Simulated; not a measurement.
Single-point calculation of BBr2

BBr2, multiplicity 2, computed with PBE0/def2-SVP, UKS, dispersion D4.

The geometry was optimised with PBE0/def2-SVP.

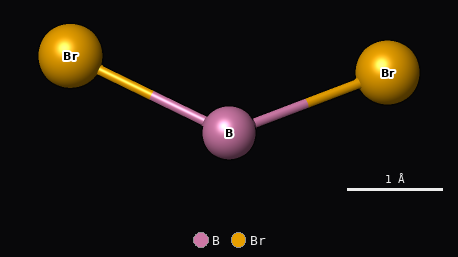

**Figure 1.** The structure (ball-and-stick view, seen at a tilt). Bond lengths as drawn: B–Br 1.88 Å.

## Key numbers

- outcome: converged
- total energy: −5171.885822 hartree
- SCF energy: −5171.883106 hartree
- dispersion energy: −0.002716 hartree
- basis functions: 78
- ⟨S²⟩: 0.754
- SCF solution under orbital rotations: stable
- hardware: 1 thread of AMD EPYC (Zen 5), 32 GiB of memory available, shared host
- wall time: 1.5 s
- peak memory: 0.24 GiB

## The input
```yaml
crystal:
  periodic: [false, false, false]
  atoms:
    - {symbol: B, position_ang: [0.051998, 0.031746, -0.019536]}
    - {symbol: Br, position_ang: [1.697955, -0.484341, 0.731640]}
    - {symbol: Br, position_ang: [-0.208743, 1.393615, -1.291194]}
basis:
  gaussian:
    orbitals: def2-SVP
magnetization:
  spin_polarized: true
  initial_magnetization: 1
hamiltonian:
  xc: {name: PBE0}
  dispersion: d4
```

Launched with:
```bash
dft run in.yaml --threads 1 --pin off --max-ram 3480MiB --events-out events.jsonl --progress --plain --runs-dir runs
```

## What the program printed
```
Functional definition: PBE0
  name "PBE0"
  parameter a = 0.25
  parameter kappa = 0.804
  parameter beta = 0.06672455060314922
  exchange = (1 - a)*pbe_x(kappa = kappa, mu = beta*pi^2/3) + a*exact_x
  correlation = pbe_c(beta = beta)
754 factors; integrals over basis functions are off by at most 6.1e-4 eV
mean field evaluation 1: about -140733.7462 eV, gradient 6.5e0 eV
mean field evaluation 2: about -140733.8104 eV, gradient 6.8e0 eV
mean field evaluation 4: about -140734.0854 eV, gradient 3.7e-1 eV
mean field evaluation 8: about -140734.1088 eV, gradient 4.3e-2 eV
mean field evaluation 16: about -140734.1088 eV, gradient 3.3e-5 eV
mean field -140734.10879403 eV, -5171.8831051755 hartree, gradient 3.1e-5 eV, S^2 0.753643; 0 other end points of the search recorded, 0 dependent functions left out
reference -140734.10881455 eV, -5171.8831059297 hartree; 38, 37 occupied and 40, 41 virtual orbitals, 754 factors
Total energy: -140734.18273355 eV, -5171.8858224027 hartree
```
